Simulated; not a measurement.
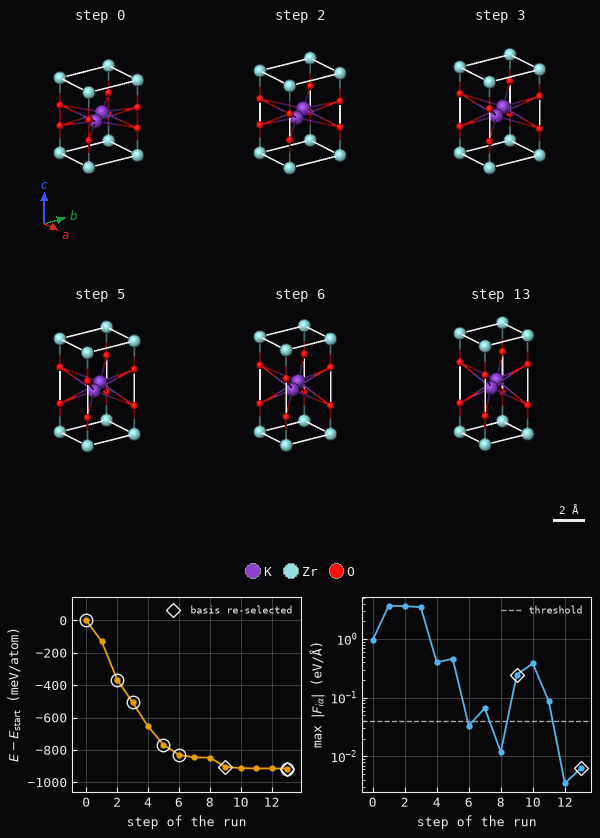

Frames of a relaxation of solid K2ZrO2 (a generated structure, set up in P6/mmm) (coarse preliminary run), marked on the history of the run. Style: ball-and-stick. Shown: the cell of the calculation, slightly off an axis.

Theory: DFT PBE, scalar-relativistic, plane waves, PAW.

The input:
```yaml
crystal:
  lattice:
    - [5.21757403, 0.0, 0.0]
    - [-2.60878701, 4.51855165, 0.0]
    - [0.0, 0.0, 5.09570739]
  atoms:
    - { symbol: K, position: [0.33333333, 0.66666667, 0.5] }
    - { symbol: K, position: [0.66666667, 0.33333333, 0.5] }
    - { symbol: Zr, position: [0.0, 0.0, 0.0] }
    - { symbol: O, position: [0.0, 0.0, 0.36221214] }
    - { symbol: O, position: [0.0, 0.0, 0.63778786] }
basis:
  ecutwfc: 420
kpoints:
  mp_grid: { grid: [6, 6, 4] }
hamiltonian:
  xc: pbe
scf:
  occupations: { method: gaussian, width: 0.1 }
  lower_state_search: "off"
output:
  forces: true
  stress: true
  eigenvalues: true
relax:
  adjacent_minimum: "off"
  f_tol: 0.04
  max_steps: 70
  cell: { stress_tol: 0.4 }
```

Run as
```bash
dft run input.yaml --threads 1 --pin off --max-ram 2560MiB --backend cpu --events-out ev --progress --plain --runs-dir out
```

> Describe the path.

The largest moves relative to the cell, 0.47 Å, are those of O4 and O5. O5 goes along +c. K and Zr stay in place. The drawn cell changes as follows: a = b 5.218 → 4.558 Å (−12.6 %), c 5.096 → 6.687 Å (+31.2 %); the volume changes by +0.1 %. Some distances before and after: O4–O5 1.404 → 2.774 Å, K1–K2 3.012 → 2.632 Å, K1–O4 3.093 → 2.975 Å, Zr3–O4 1.846 → 1.957 Å. Among the angles between lasting bonds that change: O4–K1–O4 115.0° → 100.0°, O4–K1–O5 121.7° → 127.5°. The space group stays P6/mmm (No. 191). The energy falls by 915 meV per atom in 11 accepted moves (13 points after the start). Largest force component: 0.96 eV/Å at the start, 0.0063 eV/Å at the end. Pressure: 9.74 GPa at the start and 0.07 GPa at the end. At 2 points the geometry stayed and the basis and grid were re-selected for the new cell (energy shift of 56.5 meV per atom at most each time). Cost: 62 s on 1 thread of Intel(R) Xeon(R) Platinum 8259CL CPU @ 2.50GHz (Skylake/Cascade Lake) (shared host), peak memory 0.47 GiB. Energy changes below include the shifts from bases selected anew. From step 0 to 2: O atoms move most (0.12 Å), volume +16.7 %, energy −365 meV per atom. From step 2 to 3: O atoms move most (0.18 Å), volume +3.3 %, energy −141 meV per atom. From step 3 to 5: O atoms move most (0.03 Å), volume −5.5 %, energy −262 meV per atom. From step 5 to 6: O atoms move most (0.04 Å), volume −7.8 %, energy −61.9 meV per atom. From step 6 to 13: O atoms move most (0.04 Å), volume −4.7 %, energy −85.6 meV per atom.

| step | E − E(0), meV/atom | largest force component, eV/Å | pressure, GPa | volume, Å³/atom | note |
| --- | --- | --- | --- | --- | --- |
| 0 | 0.00 | 0.9574 | 9.74 | 24.027 |  |
| 1 | -129.50 | 3.7160 | 2.93 | 26.769 |  |
| 2 | -365.06 | 3.6259 | 2.46 | 28.049 |  |
| 3 | -506.06 | 3.5165 | 4.95 | 28.979 |  |
| 4 | -653.90 | 0.4026 | -0.48 | 29.012 |  |
| 5 | -767.66 | 0.4611 | -1.86 | 27.396 |  |
| 6 | -829.58 | 0.0335 | -1.42 | 25.253 |  |
| 7 | -845.81 | 0.0666 | 0.63 | 22.821 |  |
| 8 | -846.98 | 0.0119 | -0.17 | 23.558 |  |
| 9 | -903.46 | 0.2488 | 2.01 | 23.558 | same geometry, new basis |
| 10 | -912.02 | 0.3839 | 1.13 | 23.822 |  |
| 11 | -913.79 | 0.0868 | -0.13 | 24.072 |  |
| 12 | -913.86 | 0.0035 | 0.00 | 24.062 |  |
| 13 | -915.13 | 0.0063 | 0.07 | 24.062 | same geometry, new basis |
